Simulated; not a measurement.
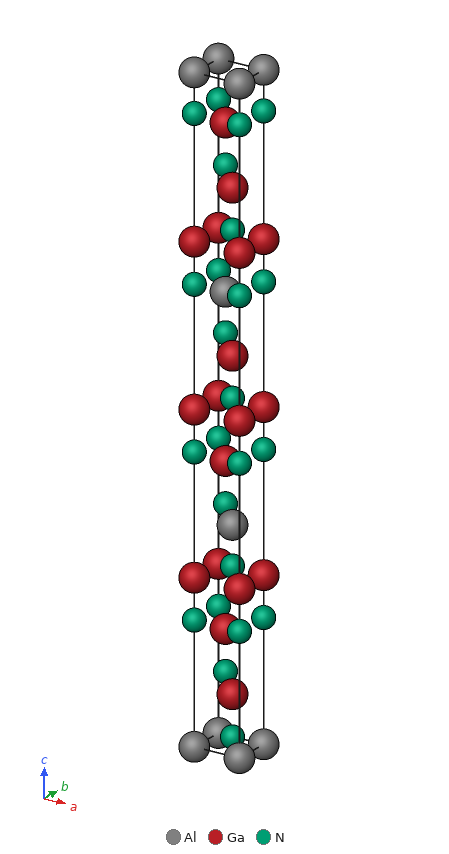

This spheres-only model is shown slightly off an axis. The lines enclose the conventional unit cell; boundary atoms appear with their images.

AlGa3N4, space group R3m (No. 160), a = 3.16 Å, b = 3.16 Å, c = 30.95 Å, α = 90.00°, β = 90.00°, γ = 120.00°.

All computed values are from difference of finished runs, DFT, PBE0, plane waves, PAW. Settings: E_cut = 420 eV.

**What is the electronic character?**

An insulator at this level, with a gap of 4.13 eV.

The initial geometry was a structure type filled with these elements by a generator (whether the compound takes this form wasn't checked). Earlier steps of the study may have refined or changed the cell and positions. A calculation with the program used it as input.
